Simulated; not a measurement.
# Si2N3H10Cl: molecular dynamics (part 1 of 3)

The run: molecular dynamics of Si2N3H10Cl. Method and program: RHF/def2-SVP.

It belongs to a series of runs on one base structure; here: dynamics from the highest image of the converged band. Figures and captions count atoms from 1; the log counts them from 0 in places.

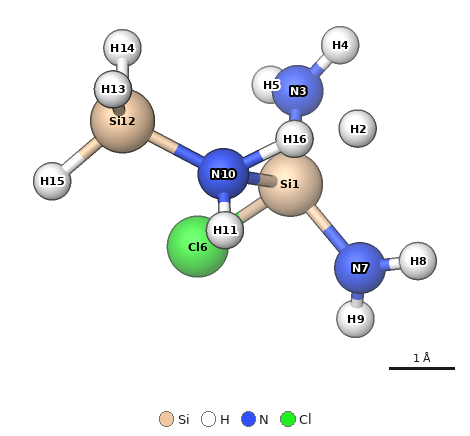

Fig. 1: The input geometry (ball-and-stick view, seen at a tilt; atoms are numbered from 1 in the order of the input).

### The input
```yaml
crystal:
  periodic: [false, false, false]
  atoms:
    - { symbol: Si, position_ang: [-0.496656, -0.283781, -0.16609] }
    - { symbol: H, position_ang: [-0.111634, -1.534093, 1.181812] }
    - { symbol: "N", position_ang: [1.016978, 0.389879, 0.216207] }
    - { symbol: H, position_ang: [1.700949, -0.091278, 0.762104] }
    - { symbol: H, position_ang: [1.372794, 1.178116, -0.285998] }
    - { symbol: Cl, position_ang: [-1.155667, 1.272674, -1.509561] }
    - { symbol: "N", position_ang: [-0.922235, -1.620031, -1.133027] }
    - { symbol: H, position_ang: [-0.635623, -2.549881, -0.905592] }
    - { symbol: H, position_ang: [-1.156452, -1.493951, -2.097538] }
    - { symbol: "N", position_ang: [-1.743378, -0.029472, 1.176946] }
    - { symbol: H, position_ang: [-2.596854, -0.503046, 0.9161] }
    - { symbol: Si, position_ang: [-2.033759, 1.473059, 2.087072] }
    - { symbol: H, position_ang: [-2.546494, 1.104971, 3.425429] }
    - { symbol: H, position_ang: [-0.755578, 2.191058, 2.214587] }
    - { symbol: H, position_ang: [-3.045505, 2.298507, 1.399135] }
    - { symbol: H, position_ang: [-0.94559, -0.929528, 1.528614] }
basis:
  gaussian: { orbitals: def2-SVP }
hamiltonian:
  xc: hf
md:
  timestep: 0.5
  n_steps: 200
  ensemble: nve
  temperature: 300.0
  initial_velocities: maxwell_boltzmann
  seed: 5041
```

Hardware: 4 threads of Arm Neoverse V1, 24 GiB of memory available, shared host.

Command:
```bash
dft run input.yaml --threads 4 --pin off --max-ram 5120MiB --backend cpu --events-out ev --progress --plain --runs-dir out
```

### The program's output
```
Engine: dft, aarch64-unknown-linux-gnu
Functional definition: HF
  exchange = exact_x
  correlation = 0
1550 factors; integrals over basis functions are off by at most 4.5e-4 eV
mean field evaluation 1: about -32815.9465 eV, gradient 4.5e1 eV
mean field evaluation 2: about -32816.0047 eV, gradient 4.5e1 eV
mean field evaluation 4: about -32820.6920 eV, gradient 3.7e0 eV
mean field evaluation 8: about -32820.7447 eV, gradient 2.2e-1 eV
mean field -32820.74486921 eV, -1206.1401272435 hartree, gradient 5.8e-5 eV, S^2 0.000000; 0 other end points of the search recorded, 0 dependent functions left out
the calculation of the forces begins
reference -32820.74486921 eV, -1206.1401272435 hartree; 38, 38 occupied and 108, 108 virtual orbitals, 1550 factors
md step     0: t =     0.00 fs  T =   300.0 K  F+E_penalty+E_count = -32820.74486921 eV  E_kin = 0.542892 eV  conserved = -32820.20197721 eV  (35 SCF iters)
these checks for a lower state are left out or cut short: starts, cluster_reference, orbital_swaps, neighbouring_geometries, increment
1550 factors; integrals over basis functions are off by at most 4.7e-4 eV
mean field evaluation 16: about -32820.7347 eV, gradient 2.0e-4 eV
mean field -32820.73470478 eV, -1206.1397537077 hartree, gradient 2.6e-5 eV, S^2 0.000000; 0 other end points of the search recorded, 0 dependent functions left out
the calculation of the forces begins
reference -32820.73470478 eV, -1206.1397537077 hartree; 38, 38 occupied and 108, 108 virtual orbitals, 1550 factors
md step     1: t =     0.50 fs  T =   294.5 K  F+E_penalty+E_count = -32820.73470478 eV  E_kin = 0.532928 eV  conserved = -32820.20177695 eV  (35 SCF iters)
[... from here on the SCF iterations and repeated set-up lines of each step are left out, up to the last step ...]
md step     2: t =     1.00 fs  T =   279.3 K  F+E_penalty+E_count = -32820.70678857 eV  E_kin = 0.505448 eV  conserved = -32820.20134021 eV  (34 SCF iters)
md step     3: t =     1.50 fs  T =   258.0 K  F+E_penalty+E_count = -32820.66777359 eV  E_kin = 0.466948 eV  conserved = -32820.20082510 eV  (34 SCF iters)
md step     4: t =     2.00 fs  T =   234.9 K  F+E_penalty+E_count = -32820.62557326 eV  E_kin = 0.425160 eV  conserved = -32820.20041346 eV  (34 SCF iters)
md step     5: t =     2.50 fs  T =   213.5 K  F+E_penalty+E_count = -32820.58659370 eV  E_kin = 0.386384 eV  conserved = -32820.20021020 eV  (34 SCF iters)
md step     6: t =     3.00 fs  T =   195.6 K  F+E_penalty+E_count = -32820.55412634 eV  E_kin = 0.353937 eV  conserved = -32820.20018968 eV  (34 SCF iters)
md step     7: t =     3.50 fs  T =   181.5 K  F+E_penalty+E_count = -32820.52867191 eV  E_kin = 0.328433 eV  conserved = -32820.20023878 eV  (34 SCF iters)
md step     8: t =     4.00 fs  T =   170.9 K  F+E_penalty+E_count = -32820.50960388 eV  E_kin = 0.309353 eV  conserved = -32820.20025137 eV  (34 SCF iters)
md step     9: t =     4.50 fs  T =   163.9 K  F+E_penalty+E_count = -32820.49678946 eV  E_kin = 0.296597 eV  conserved = -32820.20019226 eV  (35 SCF iters)
md step    10: t =     5.00 fs  T =   160.8 K  F+E_penalty+E_count = -32820.49115455 eV  E_kin = 0.291051 eV  conserved = -32820.20010347 eV  (34 SCF iters)
md step    11: t =     5.50 fs  T =   162.5 K  F+E_penalty+E_count = -32820.49408676 eV  E_kin = 0.294024 eV  conserved = -32820.20006244 eV  (34 SCF iters)
md step    12: t =     6.00 fs  T =   169.2 K  F+E_penalty+E_count = -32820.50625797 eV  E_kin = 0.306119 eV  conserved = -32820.20013886 eV  (34 SCF iters)
md step    13: t =     6.50 fs  T =   180.3 K  F+E_penalty+E_count = -32820.52655876 eV  E_kin = 0.326197 eV  conserved = -32820.20036181 eV  (34 SCF iters)
md step    14: t =     7.00 fs  T =   193.9 K  F+E_penalty+E_count = -32820.55165487 eV  E_kin = 0.350949 eV  conserved = -32820.20070571 eV  (34 SCF iters)
md step    15: t =     7.50 fs  T =   207.4 K  F+E_penalty+E_count = -32820.57640790 eV  E_kin = 0.375316 eV  conserved = -32820.20109182 eV  (34 SCF iters)
md step    16: t =     8.00 fs  T =   217.6 K  F+E_penalty+E_count = -32820.59515771 eV  E_kin = 0.393759 eV  conserved = -32820.20139856 eV  (34 SCF iters)
md step    17: t =     8.50 fs  T =   222.2 K  F+E_penalty+E_count = -32820.60363190 eV  E_kin = 0.402135 eV  conserved = -32820.20149668 eV  (34 SCF iters)
md step    18: t =     9.00 fs  T =   220.8 K  F+E_penalty+E_count = -32820.60091717 eV  E_kin = 0.399613 eV  conserved = -32820.20130448 eV  (34 SCF iters)
md step    19: t =     9.50 fs  T =   215.4 K  F+E_penalty+E_count = -32820.59062794 eV  E_kin = 0.389781 eV  conserved = -32820.20084723 eV  (33 SCF iters)
md step    20: t =    10.00 fs  T =   210.0 K  F+E_penalty+E_count = -32820.58038526 eV  E_kin = 0.380104 eV  conserved = -32820.20028172 eV  (35 SCF iters)
md step    21: t =    10.50 fs  T =   209.7 K  F+E_penalty+E_count = -32820.57930273 eV  E_kin = 0.379457 eV  conserved = -32820.19984606 eV  (33 SCF iters)
md step    22: t =    11.00 fs  T =   218.0 K  F+E_penalty+E_count = -32820.59430696 eV  E_kin = 0.394565 eV  conserved = -32820.19974238 eV  (33 SCF iters)
md step    23: t =    11.50 fs  T =   236.0 K  F+E_penalty+E_count = -32820.62706361 eV  E_kin = 0.427035 eV  conserved = -32820.20002843 eV  (34 SCF iters)
md step    24: t =    12.00 fs  T =   261.1 K  F+E_penalty+E_count = -32820.67312233 eV  E_kin = 0.472530 eV  conserved = -32820.20059256 eV  (33 SCF iters)
md step    25: t =    12.50 fs  T =   288.7 K  F+E_penalty+E_count = -32820.72364987 eV  E_kin = 0.522430 eV  conserved = -32820.20121970 eV  (33 SCF iters)
md step    26: t =    13.00 fs  T =   313.4 K  F+E_penalty+E_count = -32820.76877152 eV  E_kin = 0.567079 eV  conserved = -32820.20169241 eV  (33 SCF iters)
md step    27: t =    13.50 fs  T =   331.1 K  F+E_penalty+E_count = -32820.80096643 eV  E_kin = 0.599091 eV  conserved = -32820.20187494 eV  (33 SCF iters)
md step    28: t =    14.00 fs  T =   340.1 K  F+E_penalty+E_count = -32820.81720990 eV  E_kin = 0.615459 eV  conserved = -32820.20175102 eV  (33 SCF iters)
md step    29: t =    14.50 fs  T =   341.4 K  F+E_penalty+E_count = -32820.81927168 eV  E_kin = 0.617863 eV  conserved = -32820.20140869 eV  (33 SCF iters)
md step    30: t =    15.00 fs  T =   337.9 K  F+E_penalty+E_count = -32820.81238795 eV  E_kin = 0.611399 eV  conserved = -32820.20098909 eV  (34 SCF iters)
md step    31: t =    15.50 fs  T =   332.9 K  F+E_penalty+E_count = -32820.80308651 eV  E_kin = 0.602459 eV  conserved = -32820.20062757 eV  (34 SCF iters)
md step    32: t =    16.00 fs  T =   329.7 K  F+E_penalty+E_count = -32820.79708098 eV  E_kin = 0.596673 eV  conserved = -32820.20040847 eV  (34 SCF iters)
md step    33: t =    16.50 fs  T =   330.2 K  F+E_penalty+E_count = -32820.79793356 eV  E_kin = 0.597586 eV  conserved = -32820.20034782 eV  (34 SCF iters)
md step    34: t =    17.00 fs  T =   335.1 K  F+E_penalty+E_count = -32820.80678839 eV  E_kin = 0.606387 eV  conserved = -32820.20040148 eV  (34 SCF iters)
md step    35: t =    17.50 fs  T =   344.0 K  F+E_penalty+E_count = -32820.82305790 eV  E_kin = 0.622565 eV  conserved = -32820.20049249 eV  (33 SCF iters)
md step    36: t =    18.00 fs  T =   356.4 K  F+E_penalty+E_count = -32820.84558249 eV  E_kin = 0.645022 eV  conserved = -32820.20056024 eV  (32 SCF iters)
md step    37: t =    18.50 fs  T =   371.9 K  F+E_penalty+E_count = -32820.87355017 eV  E_kin = 0.672953 eV  conserved = -32820.20059697 eV  (32 SCF iters)
md step    38: t =    19.00 fs  T =   390.1 K  F+E_penalty+E_count = -32820.90662698 eV  E_kin = 0.705979 eV  conserved = -32820.20064749 eV  (32 SCF iters)
md step    39: t =    19.50 fs  T =   410.9 K  F+E_penalty+E_count = -32820.94430146 eV  E_kin = 0.743529 eV  conserved = -32820.20077267 eV  (31 SCF iters)
md step    40: t =    20.00 fs  T =   433.2 K  F+E_penalty+E_count = -32820.98499924 eV  E_kin = 0.783994 eV  conserved = -32820.20100564 eV  (32 SCF iters)
md step    41: t =    20.50 fs  T =   455.5 K  F+E_penalty+E_count = -32821.02557142 eV  E_kin = 0.824225 eV  conserved = -32820.20134666 eV  (31 SCF iters)
md step    42: t =    21.00 fs  T =   475.0 K  F+E_penalty+E_count = -32821.06130850 eV  E_kin = 0.859543 eV  conserved = -32820.20176513 eV  (35 SCF iters)
md step    43: t =    21.50 fs  T =   488.7 K  F+E_penalty+E_count = -32821.08649064 eV  E_kin = 0.884311 eV  conserved = -32820.20217968 eV  (32 SCF iters)
md step    44: t =    22.00 fs  T =   493.6 K  F+E_penalty+E_count = -32821.09573398 eV  E_kin = 0.893293 eV  conserved = -32820.20244095 eV  (33 SCF iters)
md step    45: t =    22.50 fs  T =   488.4 K  F+E_penalty+E_count = -32821.08627206 eV  E_kin = 0.883893 eV  conserved = -32820.20237894 eV  (32 SCF iters)
md step    46: t =    23.00 fs  T =   474.4 K  F+E_penalty+E_count = -32821.06044459 eV  E_kin = 0.858549 eV  conserved = -32820.20189607 eV  (34 SCF iters)
md step    47: t =    23.50 fs  T =   456.4 K  F+E_penalty+E_count = -32821.02699071 eV  E_kin = 0.825938 eV  conserved = -32820.20105278 eV  (33 SCF iters)
md step    48: t =    24.00 fs  T =   442.0 K  F+E_penalty+E_count = -32820.99996368 eV  E_kin = 0.799890 eV  conserved = -32820.20007344 eV  (33 SCF iters)
md step    49: t =    24.50 fs  T =   439.8 K  F+E_penalty+E_count = -32820.99514894 eV  E_kin = 0.795864 eV  conserved = -32820.19928536 eV  (34 SCF iters)
md step    50: t =    25.00 fs  T =   456.5 K  F+E_penalty+E_count = -32821.02501202 eV  E_kin = 0.826019 eV  conserved = -32820.19899291 eV  (35 SCF iters)
md step    51: t =    25.50 fs  T =   494.4 K  F+E_penalty+E_count = -32821.09410501 eV  E_kin = 0.894768 eV  conserved = -32820.19933739 eV  (34 SCF iters)
md step    52: t =    26.00 fs  T =   550.8 K  F+E_penalty+E_count = -32821.19700054 eV  E_kin = 0.996781 eV  conserved = -32820.20021990 eV  (33 SCF iters)
md step    53: t =    26.50 fs  T =   618.1 K  F+E_penalty+E_count = -32821.31983193 eV  E_kin = 1.118483 eV  conserved = -32820.20134913 eV  (33 SCF iters)
md step    54: t =    27.00 fs  T =   686.5 K  F+E_penalty+E_count = -32821.44468832 eV  E_kin = 1.242296 eV  conserved = -32820.20239251 eV  (33 SCF iters)
md step    55: t =    27.50 fs  T =   746.9 K  F+E_penalty+E_count = -32821.55466598 eV  E_kin = 1.351547 eV  conserved = -32820.20311856 eV  (33 SCF iters)
md step    56: t =    28.00 fs  T =   792.5 K  F+E_penalty+E_count = -32821.63749525 eV  E_kin = 1.434056 eV  conserved = -32820.20343953 eV  (32 SCF iters)
md step    57: t =    28.50 fs  T =   819.9 K  F+E_penalty+E_count = -32821.68707140 eV  E_kin = 1.483703 eV  conserved = -32820.20336823 eV  (32 SCF iters)
md step    58: t =    29.00 fs  T =   829.1 K  F+E_penalty+E_count = -32821.70341239 eV  E_kin = 1.500433 eV  conserved = -32820.20297987 eV  (32 SCF iters)
md step    59: t =    29.50 fs  T =   822.9 K  F+E_penalty+E_count = -32821.69156884 eV  E_kin = 1.489158 eV  conserved = -32820.20241037 eV  (34 SCF iters)
md step    60: t =    30.00 fs  T =   805.6 K  F+E_penalty+E_count = -32821.65959870 eV  E_kin = 1.457770 eV  conserved = -32820.20182848 eV  (34 SCF iters)
md step    61: t =    30.50 fs  T =   781.8 K  F+E_penalty+E_count = -32821.61606219 eV  E_kin = 1.414703 eV  conserved = -32820.20135902 eV  (34 SCF iters)
md step    62: t =    31.00 fs  T =   755.5 K  F+E_penalty+E_count = -32821.56814997 eV  E_kin = 1.367128 eV  conserved = -32820.20102165 eV  (33 SCF iters)
md step    63: t =    31.50 fs  T =   729.7 K  F+E_penalty+E_count = -32821.52128298 eV  E_kin = 1.320523 eV  conserved = -32820.20075996 eV  (33 SCF iters)
md step    64: t =    32.00 fs  T =   706.9 K  F+E_penalty+E_count = -32821.47979542 eV  E_kin = 1.279269 eV  conserved = -32820.20052629 eV  (36 SCF iters)
md step    65: t =    32.50 fs  T =   689.2 K  F+E_penalty+E_count = -32821.44754480 eV  E_kin = 1.247215 eV  conserved = -32820.20033013 eV  (33 SCF iters)
md step    66: t =    33.00 fs  T =   678.3 K  F+E_penalty+E_count = -32821.42772742 eV  E_kin = 1.227505 eV  conserved = -32820.20022268 eV  (33 SCF iters)
md step    67: t =    33.50 fs  T =   675.2 K  F+E_penalty+E_count = -32821.42208960 eV  E_kin = 1.221838 eV  conserved = -32820.20025184 eV  (33 SCF iters)
md step    68: t =    34.00 fs  T =   679.6 K  F+E_penalty+E_count = -32821.43020869 eV  E_kin = 1.229785 eV  conserved = -32820.20042364 eV  (33 SCF iters)
md step    69: t =    34.50 fs  T =   690.0 K  F+E_penalty+E_count = -32821.44939751 eV  E_kin = 1.248698 eV  conserved = -32820.20069936 eV  (33 SCF iters)
md step    70: t =    35.00 fs  T =   704.2 K  F+E_penalty+E_count = -32821.47530949 eV  E_kin = 1.274293 eV  conserved = -32820.20101646 eV  (34 SCF iters)
md step    71: t =    35.50 fs  T =   719.3 K  F+E_penalty+E_count = -32821.50291733 eV  E_kin = 1.301594 eV  conserved = -32820.20132310 eV  (33 SCF iters)
md step    72: t =    36.00 fs  T =   732.6 K  F+E_penalty+E_count = -32821.52738605 eV  E_kin = 1.325797 eV  conserved = -32820.20158936 eV  (34 SCF iters)
md step    73: t =    36.50 fs  T =   742.0 K  F+E_penalty+E_count = -32821.54463788 eV  E_kin = 1.342843 eV  conserved = -32820.20179467 eV  (34 SCF iters)
md step    74: t =    37.00 fs  T =   745.9 K  F+E_penalty+E_count = -32821.55178453 eV  E_kin = 1.349876 eV  conserved = -32820.20190892 eV  (33 SCF iters)
md step    75: t =    37.50 fs  T =   743.6 K  F+E_penalty+E_count = -32821.54762211 eV  E_kin = 1.345704 eV  conserved = -32820.20191840 eV  (34 SCF iters)
md step    76: t =    38.00 fs  T =   735.5 K  F+E_penalty+E_count = -32821.53280049 eV  E_kin = 1.330920 eV  conserved = -32820.20188006 eV  (33 SCF iters)
md step    77: t =    38.50 fs  T =   722.3 K  F+E_penalty+E_count = -32821.50893245 eV  E_kin = 1.307014 eV  conserved = -32820.20191845 eV  (33 SCF iters)
md step    78: t =    39.00 fs  T =   704.4 K  F+E_penalty+E_count = -32821.47677554 eV  E_kin = 1.274672 eV  conserved = -32820.20210384 eV  (33 SCF iters)
md step    79: t =    39.50 fs  T =   681.3 K  F+E_penalty+E_count = -32821.43523306 eV  E_kin = 1.232917 eV  conserved = -32820.20231562 eV  (33 SCF iters)
md step    80: t =    40.00 fs  T =   652.5 K  F+E_penalty+E_count = -32821.38308441 eV  E_kin = 1.180823 eV  conserved = -32820.20226140 eV  (33 SCF iters)
md step    81: t =    40.50 fs  T =   619.6 K  F+E_penalty+E_count = -32821.32302026 eV  E_kin = 1.121301 eV  conserved = -32820.20171906 eV  (34 SCF iters)
md step    82: t =    41.00 fs  T =   587.8 K  F+E_penalty+E_count = -32821.26456288 eV  E_kin = 1.063766 eV  conserved = -32820.20079698 eV  (34 SCF iters)
md step    83: t =    41.50 fs  T =   564.9 K  F+E_penalty+E_count = -32821.22223240 eV  E_kin = 1.022280 eV  conserved = -32820.19995242 eV  (34 SCF iters)
md step    84: t =    42.00 fs  T =   557.6 K  F+E_penalty+E_count = -32821.20880725 eV  E_kin = 1.009114 eV  conserved = -32820.19969295 eV  (33 SCF iters)
md step    85: t =    42.50 fs  T =   568.0 K  F+E_penalty+E_count = -32821.22798494 eV  E_kin = 1.027793 eV  conserved = -32820.20019221 eV  (34 SCF iters)
md step    86: t =    43.00 fs  T =   591.7 K  F+E_penalty+E_count = -32821.27187448 eV  E_kin = 1.070703 eV  conserved = -32820.20117133 eV  (39 SCF iters)
md step    87: t =    43.50 fs  T =   620.5 K  F+E_penalty+E_count = -32821.32502856 eV  E_kin = 1.122894 eV  conserved = -32820.20213441 eV  (33 SCF iters)
md step    88: t =    44.00 fs  T =   646.0 K  F+E_penalty+E_count = -32821.37170798 eV  E_kin = 1.168989 eV  conserved = -32820.20271878 eV  (33 SCF iters)
```

Time and hardware: the run behind this (16 atoms in its input) took 6 min of wall time on 4 threads of Arm Neoverse V1. The machine was shared with other jobs. The program was a development build.
